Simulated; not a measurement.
## Molecular dynamics, with input and output: BSiH₄ClOF₂ (part 1 of 5)

System: BSiH₄ClOF₂.
Method: RKS PBE0/cc-pVDZ.

It belongs to a series of runs on one base structure; here: dynamics from the highest image of the converged band. Figures and captions count atoms from 1; the log counts them from 0 in places.

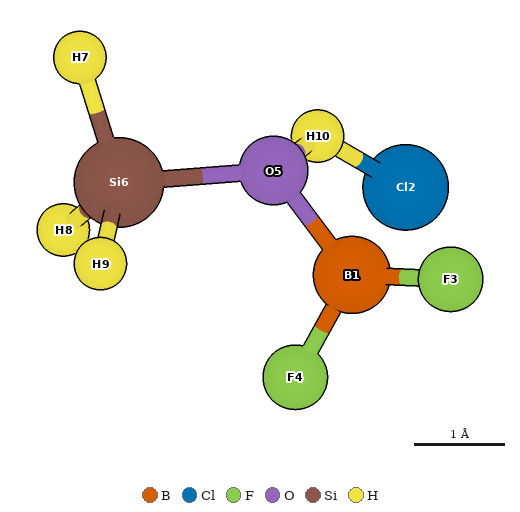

*The structure as given in the input (ball-and-stick view, seen at a tilt; atoms are numbered from 1 in the order of the input).*

**The input**
```yaml
crystal:
  periodic: [false, false, false]
  atoms:
    - { symbol: B, position_ang: [-0.017559, -0.255051, -0.009495] }
    - { symbol: Cl, position_ang: [0.069439, 0.038155, 2.183115] }
    - { symbol: F, position_ang: [0.979826, 0.470368, -0.510723] }
    - { symbol: F, position_ang: [-1.274827, -0.001879, -0.405726] }
    - { symbol: O, position_ang: [0.280919, -1.668562, 0.268538] }
    - { symbol: Si, position_ang: [-0.74637, -2.980243, -0.254036] }
    - { symbol: H, position_ang: [0.003061, -4.206115, 0.136967] }
    - { symbol: H, position_ang: [-2.053167, -2.88245, 0.455601] }
    - { symbol: H, position_ang: [-0.894244, -2.854459, -1.730223] }
    - { symbol: H, position_ang: [0.313322, -1.283265, 1.454382] }
basis:
  gaussian: { orbitals: cc-pVDZ }
hamiltonian:
  xc: pbe0
md:
  timestep: 0.5
  n_steps: 200
  ensemble: nve
  temperature: 100.0
  initial_velocities: maxwell_boltzmann
  seed: 4070
```

Machine: 4 threads of Arm Neoverse V2, 24 GiB of memory available, shared host.

Run as:
```bash
dft run input.yaml --threads 4 --pin off --max-ram 5120MiB --backend cpu --events-out ev --progress --plain --runs-dir out
```

**Log**
```
Engine: dft, aarch64-unknown-linux-gnu
Functional definition: PBE0
  parameter a = 0.25
  parameter kappa = 0.804
  parameter beta = 0.06672455060314922
  exchange = (1 - a)*pbe_x(kappa = kappa, mu = beta*pi^2/3) + a*exact_x
  correlation = pbe_c(beta = beta)
1185 factors; integrals over basis functions are off by at most 4.0e-4 eV
mean field evaluation 1: about -28608.2914 eV, gradient 4.7e1 eV
mean field evaluation 2: about -28604.7729 eV, gradient 6.6e1 eV
mean field evaluation 4: about -28611.7448 eV, gradient 2.3e0 eV
mean field evaluation 8: about -28611.8195 eV, gradient 1.7e-1 eV
mean field evaluation 16: about -28611.8195 eV, gradient 4.4e-5 eV
mean field -28611.81954260 eV, -1051.4649744026 hartree, gradient 4.4e-5 eV, S^2 0.000000; 0 other end points of the search recorded, 0 dependent functions left out
the calculation of the forces begins
reference -28611.81956983 eV, -1051.4649754035 hartree; 33, 33 occupied and 79, 79 virtual orbitals, 1185 factors
md step     0: t =     0.00 fs  T =   100.0 K  F+E_penalty+E_count = -28611.81954260 eV  E_kin = 0.103408 eV  conserved = -28611.71613460 eV  (27 SCF iters)
these checks for a lower state are left out or cut short: starts, cluster_reference, orbital_swaps, neighbouring_geometries, increment
1185 factors; integrals over basis functions are off by at most 4.0e-4 eV
mean field -28611.81876743 eV, -1051.4649459156 hartree, gradient 2.2e-5 eV, S^2 0.000000; 0 other end points of the search recorded, 0 dependent functions left out
the calculation of the forces begins
reference -28611.81879467 eV, -1051.4649469168 hartree; 33, 33 occupied and 79, 79 virtual orbitals, 1185 factors
md step     1: t =     0.50 fs  T =    99.3 K  F+E_penalty+E_count = -28611.81876743 eV  E_kin = 0.102637 eV  conserved = -28611.71613047 eV  (24 SCF iters)
[... from here on the SCF iterations and repeated set-up lines of each step are left out, up to the last step ...]
md step     2: t =     1.00 fs  T =    97.2 K  F+E_penalty+E_count = -28611.81661958 eV  E_kin = 0.100500 eV  conserved = -28611.71611941 eV  (24 SCF iters)
md step     3: t =     1.50 fs  T =    94.0 K  F+E_penalty+E_count = -28611.81327408 eV  E_kin = 0.097171 eV  conserved = -28611.71610282 eV  (24 SCF iters)
md step     4: t =     2.00 fs  T =    89.8 K  F+E_penalty+E_count = -28611.80899409 eV  E_kin = 0.092911 eV  conserved = -28611.71608276 eV  (24 SCF iters)
md step     5: t =     2.50 fs  T =    85.1 K  F+E_penalty+E_count = -28611.80409863 eV  E_kin = 0.088037 eV  conserved = -28611.71606145 eV  (24 SCF iters)
md step     6: t =     3.00 fs  T =    80.2 K  F+E_penalty+E_count = -28611.79892750 eV  E_kin = 0.082886 eV  conserved = -28611.71604141 eV  (23 SCF iters)
md step     7: t =     3.50 fs  T =    75.2 K  F+E_penalty+E_count = -28611.79380540 eV  E_kin = 0.077782 eV  conserved = -28611.71602370 eV  (23 SCF iters)
md step     8: t =     4.00 fs  T =    70.6 K  F+E_penalty+E_count = -28611.78901538 eV  E_kin = 0.073005 eV  conserved = -28611.71601001 eV  (24 SCF iters)
md step     9: t =     4.50 fs  T =    66.5 K  F+E_penalty+E_count = -28611.78477660 eV  E_kin = 0.068776 eV  conserved = -28611.71600095 eV  (23 SCF iters)
md step    10: t =     5.00 fs  T =    63.1 K  F+E_penalty+E_count = -28611.78123492 eV  E_kin = 0.065238 eV  conserved = -28611.71599649 eV  (23 SCF iters)
md step    11: t =     5.50 fs  T =    60.4 K  F+E_penalty+E_count = -28611.77846378 eV  E_kin = 0.062468 eV  conserved = -28611.71599589 eV  (24 SCF iters)
md step    12: t =     6.00 fs  T =    58.5 K  F+E_penalty+E_count = -28611.77647565 eV  E_kin = 0.060478 eV  conserved = -28611.71599797 eV  (24 SCF iters)
md step    13: t =     6.50 fs  T =    57.3 K  F+E_penalty+E_count = -28611.77524145 eV  E_kin = 0.059240 eV  conserved = -28611.71600119 eV  (25 SCF iters)
md step    14: t =     7.00 fs  T =    56.8 K  F+E_penalty+E_count = -28611.77471506 eV  E_kin = 0.058711 eV  conserved = -28611.71600399 eV  (24 SCF iters)
md step    15: t =     7.50 fs  T =    56.9 K  F+E_penalty+E_count = -28611.77485868 eV  E_kin = 0.058854 eV  conserved = -28611.71600501 eV  (25 SCF iters)
md step    16: t =     8.00 fs  T =    57.7 K  F+E_penalty+E_count = -28611.77566435 eV  E_kin = 0.059661 eV  conserved = -28611.71600340 eV  (25 SCF iters)
md step    17: t =     8.50 fs  T =    59.2 K  F+E_penalty+E_count = -28611.77716734 eV  E_kin = 0.061168 eV  conserved = -28611.71599913 eV  (24 SCF iters)
md step    18: t =     9.00 fs  T =    61.4 K  F+E_penalty+E_count = -28611.77944830 eV  E_kin = 0.063455 eV  conserved = -28611.71599305 eV  (25 SCF iters)
md step    19: t =     9.50 fs  T =    64.4 K  F+E_penalty+E_count = -28611.78262171 eV  E_kin = 0.066636 eV  conserved = -28611.71598615 eV  (25 SCF iters)
md step    20: t =    10.00 fs  T =    68.5 K  F+E_penalty+E_count = -28611.78681548 eV  E_kin = 0.070835 eV  conserved = -28611.71598060 eV  (31 SCF iters)
md step    21: t =    10.50 fs  T =    73.7 K  F+E_penalty+E_count = -28611.79214095 eV  E_kin = 0.076163 eV  conserved = -28611.71597824 eV  (28 SCF iters)
md step    22: t =    11.00 fs  T =    80.0 K  F+E_penalty+E_count = -28611.79866424 eV  E_kin = 0.082684 eV  conserved = -28611.71598066 eV  (31 SCF iters)
md step    23: t =    11.50 fs  T =    87.4 K  F+E_penalty+E_count = -28611.80638364 eV  E_kin = 0.090395 eV  conserved = -28611.71598842 eV  (32 SCF iters)
md step    24: t =    12.00 fs  T =    96.0 K  F+E_penalty+E_count = -28611.81522120 eV  E_kin = 0.099220 eV  conserved = -28611.71600090 eV  (32 SCF iters)
md step    25: t =    12.50 fs  T =   105.4 K  F+E_penalty+E_count = -28611.82503213 eV  E_kin = 0.109016 eV  conserved = -28611.71601638 eV  (32 SCF iters)
md step    26: t =    13.00 fs  T =   115.7 K  F+E_penalty+E_count = -28611.83563206 eV  E_kin = 0.119600 eV  conserved = -28611.71603208 eV  (31 SCF iters)
md step    27: t =    13.50 fs  T =   126.5 K  F+E_penalty+E_count = -28611.84683862 eV  E_kin = 0.130794 eV  conserved = -28611.71604480 eV  (32 SCF iters)
md step    28: t =    14.00 fs  T =   137.8 K  F+E_penalty+E_count = -28611.85851864 eV  E_kin = 0.142467 eV  conserved = -28611.71605163 eV  (32 SCF iters)
md step    29: t =    14.50 fs  T =   149.5 K  F+E_penalty+E_count = -28611.87062969 eV  E_kin = 0.154579 eV  conserved = -28611.71605093 eV  (32 SCF iters)
md step    30: t =    15.00 fs  T =   161.7 K  F+E_penalty+E_count = -28611.88324235 eV  E_kin = 0.167200 eV  conserved = -28611.71604279 eV  (31 SCF iters)
md step    31: t =    15.50 fs  T =   174.6 K  F+E_penalty+E_count = -28611.89653328 eV  E_kin = 0.180504 eV  conserved = -28611.71602977 eV  (32 SCF iters)
md step    32: t =    16.00 fs  T =   188.3 K  F+E_penalty+E_count = -28611.91074241 eV  E_kin = 0.194726 eV  conserved = -28611.71601654 eV  (32 SCF iters)
md step    33: t =    16.50 fs  T =   203.2 K  F+E_penalty+E_count = -28611.92609971 eV  E_kin = 0.210091 eV  conserved = -28611.71600880 eV  (31 SCF iters)
md step    34: t =    17.00 fs  T =   219.3 K  F+E_penalty+E_count = -28611.94273769 eV  E_kin = 0.226726 eV  conserved = -28611.71601149 eV  (32 SCF iters)
md step    35: t =    17.50 fs  T =   236.5 K  F+E_penalty+E_count = -28611.96061652 eV  E_kin = 0.244589 eV  conserved = -28611.71602756 eV  (31 SCF iters)
md step    36: t =    18.00 fs  T =   254.7 K  F+E_penalty+E_count = -28611.97948590 eV  E_kin = 0.263430 eV  conserved = -28611.71605591 eV  (32 SCF iters)
md step    37: t =    18.50 fs  T =   273.5 K  F+E_penalty+E_count = -28611.99890419 eV  E_kin = 0.282812 eV  conserved = -28611.71609211 eV  (32 SCF iters)
md step    38: t =    19.00 fs  T =   292.2 K  F+E_penalty+E_count = -28612.01831059 eV  E_kin = 0.302181 eV  conserved = -28611.71612912 eV  (31 SCF iters)
md step    39: t =    19.50 fs  T =   310.4 K  F+E_penalty+E_count = -28612.03713333 eV  E_kin = 0.320973 eV  conserved = -28611.71616009 eV  (28 SCF iters)
md step    40: t =    20.00 fs  T =   327.6 K  F+E_penalty+E_count = -28612.05489999 eV  E_kin = 0.338721 eV  conserved = -28611.71617947 eV  (31 SCF iters)
md step    41: t =    20.50 fs  T =   343.4 K  F+E_penalty+E_count = -28612.07132265 eV  E_kin = 0.355138 eV  conserved = -28611.71618487 eV  (31 SCF iters)
md step    42: t =    21.00 fs  T =   358.0 K  F+E_penalty+E_count = -28612.08633551 eV  E_kin = 0.370158 eV  conserved = -28611.71617717 eV  (32 SCF iters)
md step    43: t =    21.50 fs  T =   371.3 K  F+E_penalty+E_count = -28612.10008053 eV  E_kin = 0.383920 eV  conserved = -28611.71616007 eV  (31 SCF iters)
md step    44: t =    22.00 fs  T =   383.6 K  F+E_penalty+E_count = -28612.11284871 eV  E_kin = 0.396710 eV  conserved = -28611.71613900 eV  (31 SCF iters)
md step    45: t =    22.50 fs  T =   395.4 K  F+E_penalty+E_count = -28612.12499300 eV  E_kin = 0.408873 eV  conserved = -28611.71611986 eV  (31 SCF iters)
md step    46: t =    23.00 fs  T =   406.9 K  F+E_penalty+E_count = -28612.13683268 eV  E_kin = 0.420725 eV  conserved = -28611.71610802 eV  (31 SCF iters)
md step    47: t =    23.50 fs  T =   418.2 K  F+E_penalty+E_count = -28612.14856794 eV  E_kin = 0.432461 eV  conserved = -28611.71610699 eV  (30 SCF iters)
md step    48: t =    24.00 fs  T =   429.5 K  F+E_penalty+E_count = -28612.16022382 eV  E_kin = 0.444106 eV  conserved = -28611.71611774 eV  (30 SCF iters)
md step    49: t =    24.50 fs  T =   440.5 K  F+E_penalty+E_count = -28612.17163640 eV  E_kin = 0.455499 eV  conserved = -28611.71613704 eV  (30 SCF iters)
md step    50: t =    25.00 fs  T =   451.0 K  F+E_penalty+E_count = -28612.18249480 eV  E_kin = 0.466335 eV  conserved = -28611.71615935 eV  (30 SCF iters)
md step    51: t =    25.50 fs  T =   460.6 K  F+E_penalty+E_count = -28612.19243162 eV  E_kin = 0.476255 eV  conserved = -28611.71617654 eV  (30 SCF iters)
md step    52: t =    26.00 fs  T =   469.0 K  F+E_penalty+E_count = -28612.20114932 eV  E_kin = 0.484969 eV  conserved = -28611.71618069 eV  (31 SCF iters)
md step    53: t =    26.50 fs  T =   476.2 K  F+E_penalty+E_count = -28612.20854394 eV  E_kin = 0.492377 eV  conserved = -28611.71616674 eV  (31 SCF iters)
md step    54: t =    27.00 fs  T =   482.2 K  F+E_penalty+E_count = -28612.21477974 eV  E_kin = 0.498643 eV  conserved = -28611.71613634 eV  (31 SCF iters)
md step    55: t =    27.50 fs  T =   487.6 K  F+E_penalty+E_count = -28612.22026798 eV  E_kin = 0.504170 eV  conserved = -28611.71609814 eV  (31 SCF iters)
md step    56: t =    28.00 fs  T =   492.7 K  F+E_penalty+E_count = -28612.22553916 eV  E_kin = 0.509473 eV  conserved = -28611.71606574 eV  (31 SCF iters)
md step    57: t =    28.50 fs  T =   498.0 K  F+E_penalty+E_count = -28612.23104394 eV  E_kin = 0.514992 eV  conserved = -28611.71605199 eV  (30 SCF iters)
md step    58: t =    29.00 fs  T =   503.7 K  F+E_penalty+E_count = -28612.23696451 eV  E_kin = 0.520901 eV  conserved = -28611.71606343 eV  (27 SCF iters)
md step    59: t =    29.50 fs  T =   509.7 K  F+E_penalty+E_count = -28612.24312429 eV  E_kin = 0.527028 eV  conserved = -28611.71609621 eV  (31 SCF iters)
md step    60: t =    30.00 fs  T =   515.3 K  F+E_penalty+E_count = -28612.24904808 eV  E_kin = 0.532910 eV  conserved = -28611.71613779 eV  (31 SCF iters)
md step    61: t =    30.50 fs  T =   520.2 K  F+E_penalty+E_count = -28612.25415098 eV  E_kin = 0.537978 eV  conserved = -28611.71617249 eV  (30 SCF iters)
md step    62: t =    31.00 fs  T =   523.9 K  F+E_penalty+E_count = -28612.25797428 eV  E_kin = 0.541787 eV  conserved = -28611.71618747 eV  (30 SCF iters)
md step    63: t =    31.50 fs  T =   526.3 K  F+E_penalty+E_count = -28612.26037271 eV  E_kin = 0.544195 eV  conserved = -28611.71617801 eV  (30 SCF iters)
md step    64: t =    32.00 fs  T =   527.5 K  F+E_penalty+E_count = -28612.26158356 eV  E_kin = 0.545436 eV  conserved = -28611.71614741 eV  (31 SCF iters)
md step    65: t =    32.50 fs  T =   528.1 K  F+E_penalty+E_count = -28612.26216902 eV  E_kin = 0.546064 eV  conserved = -28611.71610541 eV  (31 SCF iters)
md step    66: t =    33.00 fs  T =   528.8 K  F+E_penalty+E_count = -28612.26286336 eV  E_kin = 0.546800 eV  conserved = -28611.71606377 eV  (30 SCF iters)
md step    67: t =    33.50 fs  T =   530.3 K  F+E_penalty+E_count = -28612.26438270 eV  E_kin = 0.548349 eV  conserved = -28611.71603332 eV  (31 SCF iters)
md step    68: t =    34.00 fs  T =   533.1 K  F+E_penalty+E_count = -28612.26724802 eV  E_kin = 0.551226 eV  conserved = -28611.71602186 eV  (30 SCF iters)
md step    69: t =    34.50 fs  T =   537.3 K  F+E_penalty+E_count = -28612.27166387 eV  E_kin = 0.555625 eV  conserved = -28611.71603868 eV  (30 SCF iters)
md step    70: t =    35.00 fs  T =   542.9 K  F+E_penalty+E_count = -28612.27743826 eV  E_kin = 0.561368 eV  conserved = -28611.71607074 eV  (30 SCF iters)
md step    71: t =    35.50 fs  T =   549.2 K  F+E_penalty+E_count = -28612.28403987 eV  E_kin = 0.567922 eV  conserved = -28611.71611778 eV  (31 SCF iters)
md step    72: t =    36.00 fs  T =   555.6 K  F+E_penalty+E_count = -28612.29067510 eV  E_kin = 0.574506 eV  conserved = -28611.71616948 eV  (31 SCF iters)
md step    73: t =    36.50 fs  T =   561.1 K  F+E_penalty+E_count = -28612.29646112 eV  E_kin = 0.580248 eV  conserved = -28611.71621297 eV  (31 SCF iters)
md step    74: t =    37.00 fs  T =   565.1 K  F+E_penalty+E_count = -28612.30063255 eV  E_kin = 0.584397 eV  conserved = -28611.71623587 eV  (31 SCF iters)
md step    75: t =    37.50 fs  T =   567.2 K  F+E_penalty+E_count = -28612.30274111 eV  E_kin = 0.586512 eV  conserved = -28611.71622921 eV  (32 SCF iters)
md step    76: t =    38.00 fs  T =   567.3 K  F+E_penalty+E_count = -28612.30279497 eV  E_kin = 0.586603 eV  conserved = -28611.71619201 eV  (28 SCF iters)
md step    77: t =    38.50 fs  T =   565.9 K  F+E_penalty+E_count = -28612.30128056 eV  E_kin = 0.585148 eV  conserved = -28611.71613247 eV  (32 SCF iters)
md step    78: t =    39.00 fs  T =   563.8 K  F+E_penalty+E_count = -28612.29904149 eV  E_kin = 0.582975 eV  conserved = -28611.71606665 eV  (31 SCF iters)
md step    79: t =    39.50 fs  T =   561.9 K  F+E_penalty+E_count = -28612.29703525 eV  E_kin = 0.581021 eV  conserved = -28611.71601423 eV  (30 SCF iters)
md step    80: t =    40.00 fs  T =   560.9 K  F+E_penalty+E_count = -28612.29604223 eV  E_kin = 0.580053 eV  conserved = -28611.71598960 eV  (30 SCF iters)
md step    81: t =    40.50 fs  T =   561.3 K  F+E_penalty+E_count = -28612.29644229 eV  E_kin = 0.580445 eV  conserved = -28611.71599776 eV  (30 SCF iters)
md step    82: t =    41.00 fs  T =   562.9 K  F+E_penalty+E_count = -28612.29814246 eV  E_kin = 0.582112 eV  conserved = -28611.71603091 eV  (31 SCF iters)
md step    83: t =    41.50 fs  T =   565.3 K  F+E_penalty+E_count = -28612.30068573 eV  E_kin = 0.584612 eV  conserved = -28611.71607388 eV  (31 SCF iters)
md step    84: t =    42.00 fs  T =   568.0 K  F+E_penalty+E_count = -28612.30347938 eV  E_kin = 0.587370 eV  conserved = -28611.71610982 eV  (31 SCF iters)
md step    85: t =    42.50 fs  T =   570.5 K  F+E_penalty+E_count = -28612.30604560 eV  E_kin = 0.589919 eV  conserved = -28611.71612694 eV  (31 SCF iters)
md step    86: t =    43.00 fs  T =   572.6 K  F+E_penalty+E_count = -28612.30819875 eV  E_kin = 0.592077 eV  conserved = -28611.71612132 eV  (31 SCF iters)
md step    87: t =    43.50 fs  T =   574.4 K  F+E_penalty+E_count = -28612.31010247 eV  E_kin = 0.594006 eV  conserved = -28611.71609678 eV  (30 SCF iters)
md step    88: t =    44.00 fs  T =   576.5 K  F+E_penalty+E_count = -28612.31220802 eV  E_kin = 0.596148 eV  conserved = -28611.71605982 eV  (30 SCF iters)
md step    89: t =    44.50 fs  T =   579.4 K  F+E_penalty+E_count = -28612.31512611 eV  E_kin = 0.599101 eV  conserved = -28611.71602481 eV  (30 SCF iters)
md step    90: t =    45.00 fs  T =   583.6 K  F+E_penalty+E_count = -28612.31944694 eV  E_kin = 0.603451 eV  conserved = -28611.71599642 eV  (30 SCF iters)
md step    91: t =    45.50 fs  T =   589.5 K  F+E_penalty+E_count = -28612.32560763 eV  E_kin = 0.609621 eV  conserved = -28611.71598657 eV  (31 SCF iters)
md step    92: t =    46.00 fs  T =   597.4 K  F+E_penalty+E_count = -28612.33376639 eV  E_kin = 0.617771 eV  conserved = -28611.71599545 eV  (31 SCF iters)
md step    93: t =    46.50 fs  T =   607.1 K  F+E_penalty+E_count = -28612.34376658 eV  E_kin = 0.627745 eV  conserved = -28611.71602204 eV  (31 SCF iters)
md step    94: t =    47.00 fs  T =   618.0 K  F+E_penalty+E_count = -28612.35515559 eV  E_kin = 0.639095 eV  conserved = -28611.71606073 eV  (32 SCF iters)
md step    95: t =    47.50 fs  T =   629.7 K  F+E_penalty+E_count = -28612.36727561 eV  E_kin = 0.651173 eV  conserved = -28611.71610272 eV  (27 SCF iters)
md step    96: t =    48.00 fs  T =   641.4 K  F+E_penalty+E_count = -28612.37940271 eV  E_kin = 0.663270 eV  conserved = -28611.71613263 eV  (31 SCF iters)
md step    97: t =    48.50 fs  T =   652.5 K  F+E_penalty+E_count = -28612.39093443 eV  E_kin = 0.674784 eV  conserved = -28611.71615042 eV  (31 SCF iters)
md step    98: t =    49.00 fs  T =   662.8 K  F+E_penalty+E_count = -28612.40150999 eV  E_kin = 0.685363 eV  conserved = -28611.71614731 eV  (32 SCF iters)
md step    99: t =    49.50 fs  T =   672.1 K  F+E_penalty+E_count = -28612.41110102 eV  E_kin = 0.694975 eV  conserved = -28611.71612573 eV  (31 SCF iters)
md step   100: t =    50.00 fs  T =   680.7 K  F+E_penalty+E_count = -28612.41996670 eV  E_kin = 0.703870 eV  conserved = -28611.71609687 eV  (32 SCF iters)
md step   101: t =    50.50 fs  T =   688.9 K  F+E_penalty+E_count = -28612.42849118 eV  E_kin = 0.712415 eV  conserved = -28611.71607574 eV  (32 SCF iters)
md step   102: t =    51.00 fs  T =   697.1 K  F+E_penalty+E_count = -28612.43695586 eV  E_kin = 0.720880 eV  conserved = -28611.71607592 eV  (32 SCF iters)
md step   103: t =    51.50 fs  T =   705.2 K  F+E_penalty+E_count = -28612.44533696 eV  E_kin = 0.729234 eV  conserved = -28611.71610260 eV  (32 SCF iters)
md step   104: t =    52.00 fs  T =   712.8 K  F+E_penalty+E_count = -28612.45322707 eV  E_kin = 0.737077 eV  conserved = -28611.71615000 eV  (32 SCF iters)
md step   105: t =    52.50 fs  T =   719.2 K  F+E_penalty+E_count = -28612.45992380 eV  E_kin = 0.743721 eV  conserved = -28611.71620327 eV  (32 SCF iters)
md step   106: t =    53.00 fs  T =   723.7 K  F+E_penalty+E_count = -28612.46465202 eV  E_kin = 0.748407 eV  conserved = -28611.71624492 eV  (32 SCF iters)
md step   107: t =    53.50 fs  T =   725.8 K  F+E_penalty+E_count = -28612.46682493 eV  E_kin = 0.750563 eV  conserved = -28611.71626226 eV  (30 SCF iters)
md step   108: t =    54.00 fs  T =   725.3 K  F+E_penalty+E_count = -28612.46623794 eV  E_kin = 0.749987 eV  conserved = -28611.71625077 eV  (30 SCF iters)
md step   109: t =    54.50 fs  T =   722.3 K  F+E_penalty+E_count = -28612.46313332 eV  E_kin = 0.746918 eV  conserved = -28611.71621493 eV  (31 SCF iters)
md step   110: t =    55.00 fs  T =   717.5 K  F+E_penalty+E_count = -28612.45812800 eV  E_kin = 0.741962 eV  conserved = -28611.71616583 eV  (32 SCF iters)
```

Timing: the PBE0/cc-pVDZ dynamics run behind this (10 atoms in its input) took 5 min (wall time) on 4 threads of Arm Neoverse V2. The machine was shared, and the program was a development build.
